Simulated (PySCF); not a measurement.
## NaHS: geometry relaxation

- system: NaHS
- method: B3LYP5/cc-pV(D+d)Z, RKS (PySCF 2.14.0)

The atoms were displaced at random from an optimised geometry. Figures and captions count atoms from 1; the log counts them from 0 in places.

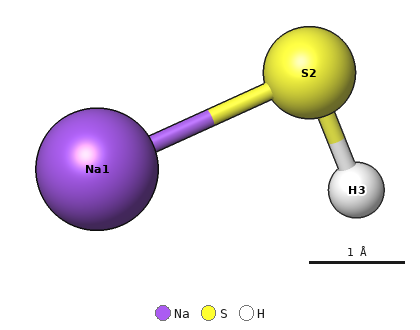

Fig. 1: The structure as given in the input (ball-and-stick view, seen at a tilt; atoms are numbered from 1 in the order of the input). Sticks mark near contacts.

## The input (input.py)
```python
# [Na][SH]
from pyscf import gto, dft
from pyscf.geomopt.geometric_solver import kernel as optimise

mol = gto.Mole()
mol.atom = '''
Na   1.537022  -0.168654   0.867168
S   -0.557888   0.719482  -0.239082
H   -0.974617  -0.577441  -0.613656
'''
mol.charge = 0
mol.max_memory = 1860
mol.basis = 'cc-pv(d+d)z'
mol.verbose = 3
mol.build()

ks = dft.RKS(mol, xc='b3lyp5')
converged, mol_eq = optimise(ks, maxsteps=100)
print('converged:', converged)
print(mol_eq.tostring())

ks.reset(mol_eq)
mol = mol_eq
ks.kernel()
energy = ks.e_tot
print('Final energy', energy)
```

Launch command:
```bash
OMP_NUM_THREADS=1 python input.py
```

## Log
```
#|     Arguments passed to driver run_optimizer():      |#
customengine              <pyscf.geomopt.geometric_solver.PySCFEngine object>
maxiter                   100
----------------------------------------------------------
Custom engine selected.
Bonds will be generated from interatomic distances less than 1.20 times sum of covalent radii
Creating artificial bond to isolated atom: 1-2
9 internal coordinates being used (instead of 9 Cartesians)
Internal coordinate system (atoms numbered from 1):
Distance 1-2
Distance 2-3
Angle 1-2-3
Translation-X 1-3
Translation-Y 1-3
Translation-Z 1-3
Rotation-A 1-3
Rotation-B 1-3
Rotation-C 1-3
<class 'geometric.internal.Distance'> : 2
<class 'geometric.internal.Angle'> : 1
<class 'geometric.internal.TranslationX'> : 1
<class 'geometric.internal.TranslationY'> : 1
<class 'geometric.internal.TranslationZ'> : 1
<class 'geometric.internal.RotationA'> : 1
<class 'geometric.internal.RotationB'> : 1
<class 'geometric.internal.RotationC'> : 1
> ===== Optimization Info: ====
> Job type: Energy minimization
> Maximum number of optimization cycles: 100
> Initial / maximum trust radius (Angstrom): 0.100 / 0.300
> Convergence Criteria:
> Will converge when all 5 criteria are reached:
>  |Delta-E| < 1.00e-06
>  RMS-Grad  < 3.00e-04
>  Max-Grad  < 4.50e-04
>  RMS-Disp  < 1.20e-03
>  Max-Disp  < 1.80e-03
> === End Optimization Info ===

Geometry optimization cycle 1
Cartesian coordinates (Angstrom)
 Atom        New coordinates             dX        dY        dZ
  Na   1.537022  -0.168654   0.867168    0.000000  0.000000  0.000000
   S  -0.557888   0.719482  -0.239082    0.000000  0.000000  0.000000
   H  -0.974617  -0.577441  -0.613656    0.000000  0.000000  0.000000

WARN: Mole.unit (angstrom) is changed to Bohr

converged SCF energy = -561.045169047432
--------------- RKS_Scanner gradients ---------------
         x                y                z
0 Na     0.0040377974    -0.0014941459     0.0021544652
1 S     0.0031671921     0.0227378862     0.0041140860
2 H    -0.0072068764    -0.0213307868    -0.0063626483
----------------------------------------------
cycle 1: E = -561.045169047  dE = -561.045  norm(grad) = 0.0333852
Step    0 : Gradient = 1.927e-02/2.340e-02 (rms/max) Energy = -561.0451690474
Hessian Eigenvalues: 5.00000e-02 5.00000e-02 5.00000e-02 ... 1.00000e-01 1.00000e-01 2.13599e-01

Geometry optimization cycle 2
Cartesian coordinates (Angstrom)
 Atom        New coordinates             dX        dY        dZ
  Na   1.513919  -0.171340   0.854013   -0.023103 -0.002686 -0.013155
   S  -0.562665   0.699248  -0.242640   -0.004777 -0.020234 -0.003558
   H  -0.946676  -0.551757  -0.593955    0.027941  0.025684  0.019701
converged SCF energy = -561.046634475705
--------------- RKS_Scanner gradients ---------------
         x                y                z
0 Na     0.0019864031    -0.0008860081     0.0010429058
1 S    -0.0023780943    -0.0002008021    -0.0014577172
2 H     0.0003933629     0.0009977100     0.0003302180
----------------------------------------------
cycle 2: E = -561.046634476  dE = -0.00146543  norm(grad) = 0.00385983
Step    1 : Displace = 3.152e-02/4.163e-02 (rms/max) Trust = 1.000e-01 (=) Grad = 2.228e-03/2.797e-03 (rms/max) E (change) = -561.0466344757 (-1.465e-03) Quality = 1.049
Hessian Eigenvalues: 4.99803e-02 5.00000e-02 5.00000e-02 ... 9.10875e-02 1.00145e-01 2.35290e-01

Geometry optimization cycle 3
Cartesian coordinates (Angstrom)
 Atom        New coordinates             dX        dY        dZ
  Na   1.507451  -0.169515   0.850831   -0.006468  0.001824 -0.003182
   S  -0.557518   0.699660  -0.238453    0.005148  0.000413  0.004187
   H  -0.945408  -0.551113  -0.592217    0.001268  0.000644  0.001738
converged SCF energy = -561.046681120682
--------------- RKS_Scanner gradients ---------------
         x                y                z
0 Na     0.0008779367    -0.0004104670     0.0004582387
1 S    -0.0010371736     0.0000213827    -0.0006682890
2 H     0.0001595560     0.0003011901     0.0001231852
----------------------------------------------
cycle 3: E = -561.046681121  dE = -4.6645e-05  norm(grad) = 0.00167433
Step    2 : Displace = 5.705e-03/7.736e-03 (rms/max) Trust = 1.414e-01 (+) Grad = 9.667e-04/1.234e-03 (rms/max) E (change) = -561.0466811207 (-4.664e-05) Quality = 1.431
Hessian Eigenvalues: 4.54669e-02 5.00000e-02 5.00000e-02 ... 5.72161e-02 1.00095e-01 2.28009e-01

Geometry optimization cycle 4
Cartesian coordinates (Angstrom)
 Atom        New coordinates             dX        dY        dZ
  Na   1.502648  -0.167643   0.848896   -0.004803  0.001872 -0.001935
   S  -0.552995   0.700642  -0.233562    0.004523  0.000981  0.004891
   H  -0.945146  -0.548827  -0.590090    0.000262  0.002287  0.002127
converged SCF energy = -561.046692095234
--------------- RKS_Scanner gradients ---------------
         x                y                z
0 Na    -0.0000746574     0.0000077637    -0.0000424267
1 S     0.0000486508    -0.0000537754    -0.0000561921
2 H     0.0000249634    -0.0000406027     0.0000100923
----------------------------------------------
cycle 4: E = -561.046692095  dE = -1.09746e-05  norm(grad) = 0.000134996
Step    3 : Displace = 4.579e-03/6.038e-03 (rms/max) Trust = 2.000e-01 (+) Grad = 7.794e-05/9.174e-05 (rms/max) E (change) = -561.0466920952 (-1.097e-05) Quality = 0.906
Hessian Eigenvalues: 4.02662e-02 5.00000e-02 5.00000e-02 ... 6.60459e-02 1.00376e-01 2.27328e-01

Geometry optimization cycle 5
Cartesian coordinates (Angstrom)
 Atom        New coordinates             dX        dY        dZ
  Na   1.503280  -0.167366   0.849623    0.000631  0.000277  0.000727
   S  -0.552783   0.701631  -0.232145    0.000212  0.000990  0.001417
   H  -0.945957  -0.547378  -0.589461   -0.000811  0.001449  0.000629
converged SCF energy = -561.04669220443
--------------- RKS_Scanner gradients ---------------
         x                y                z
0 Na    -0.0000459830     0.0000019186    -0.0000266748
1 S     0.0000406393    -0.0000112373    -0.0000565994
2 H     0.0000032022    -0.0000770180    -0.0000062174
----------------------------------------------
cycle 5: E = -561.046692204  dE = -1.09196e-07  norm(grad) = 0.000117438
```

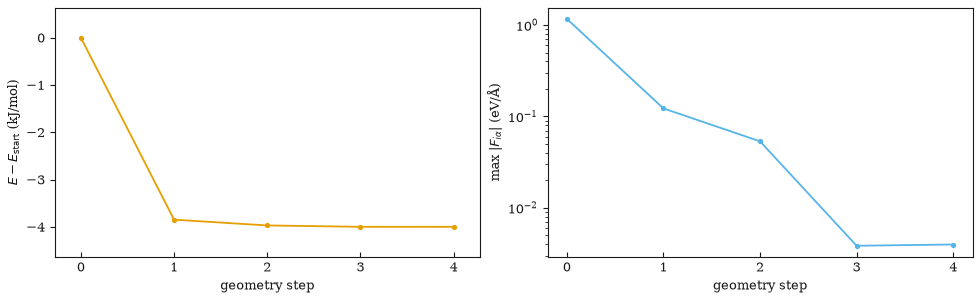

Fig. 2: Progress of the relaxation, step by step (steps are counted from 0).

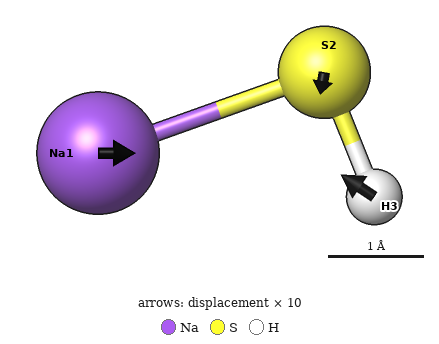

Fig. 3: The starting structure with the displacements as black arrows, magnified 10 times (ball-and-stick view, seen on its broad side). The two geometries are laid on each other by the best rigid fit. The largest move after the best rigid fit is that of H3, 0.043 Å. By element the largest moves are H 0.043 Å, Na 0.040 Å, S 0.024 Å. Distances before and after: S2–H3 1.413 → 1.357 Å, Na1–S2 2.530 → 2.480 Å. The energy falls by 4.00 kJ/mol in 4 geometry steps. Largest force component: 1.2 eV/Å at the start, 0.004 eV/Å at the end. (Atoms are counted from 1 in the order of the input.)

```
Step    4 : Displace = 4.790e-04/6.045e-04 (rms/max) Trust = 2.828e-01 (+) Grad = 6.780e-05/7.733e-05 (rms/max) E (change) = -561.0466922044 (-1.092e-07) Quality = 0.426
Hessian Eigenvalues: 4.02662e-02 5.00000e-02 5.00000e-02 ... 6.60459e-02 1.00376e-01 2.27328e-01
Converged! =D

converged: True
Na          1.50327961       -0.16736633        0.84962312
S          -0.55278336        0.70163108       -0.23214476
H          -0.94595669       -0.54737807       -0.58946056
converged SCF energy = -561.046692204442
Final energy -561.0466922044416
```

## Trajectory as extended XYZ (Å, eV, eV/Å), 5 frames, from step=0 to step=4
```
3
Properties=species:S:1:pos:R:3:forces:R:3 step=0 energy=-15266.81680
Na    1.5370   -0.1687    0.8672   -0.2076   0.0768  -0.1108
S    -0.5579    0.7195   -0.2391   -0.1629  -1.1692  -0.2116
H    -0.9746   -0.5774   -0.6137    0.3706   1.0969   0.3272
3
Properties=species:S:1:pos:R:3:forces:R:3 step=1 energy=-15266.85667
Na    1.5139   -0.1713    0.8540   -0.1021   0.0456  -0.0536
S    -0.5627    0.6992   -0.2426    0.1223   0.0103   0.0750
H    -0.9467   -0.5518   -0.5940   -0.0202  -0.0513  -0.0170
3
Properties=species:S:1:pos:R:3:forces:R:3 step=2 energy=-15266.85794
Na    1.5075   -0.1695    0.8508   -0.0451   0.0211  -0.0236
S    -0.5575    0.6997   -0.2385    0.0533  -0.0011   0.0344
H    -0.9454   -0.5511   -0.5922   -0.0082  -0.0155  -0.0063
3
Properties=species:S:1:pos:R:3:forces:R:3 step=3 energy=-15266.85824
Na    1.5026   -0.1676    0.8489    0.0038  -0.0004   0.0022
S    -0.5530    0.7006   -0.2336   -0.0025   0.0028   0.0029
H    -0.9451   -0.5488   -0.5901   -0.0013   0.0021  -0.0005
3
Properties=species:S:1:pos:R:3:forces:R:3 step=4 energy=-15266.85824
Na    1.5033   -0.1674    0.8496    0.0024  -0.0001   0.0014
S    -0.5528    0.7016   -0.2321   -0.0021   0.0006   0.0029
H    -0.9460   -0.5474   -0.5895   -0.0002   0.0040   0.0003
```

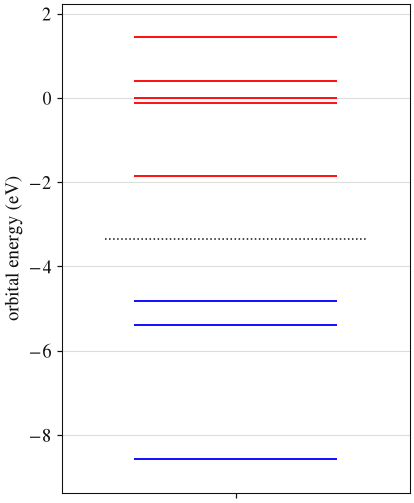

Fig. 4: Orbital energies near the frontier; the dotted line parts filled from empty levels, and levels within 0.02 eV of each other stand side by side. Highest filled −4.82 eV, lowest empty −1.86 eV, 2.96 eV apart.

## Summary

| quantity | value |
| --- | --- |
| outcome | converged |
| total energy | −561.046692 hartree |
| basis functions | 51 |
| HOMO | −4.82 eV |
| LUMO | −1.86 eV |
| dipole moment | 7.68 D |
| hardware | 1 thread of Intel Xeon @ 2.50GHz (Skylake/Cascade Lake), 189 GiB of memory available, shared host |
| wall time | 43 s |
| peak memory | 0.42 GiB |
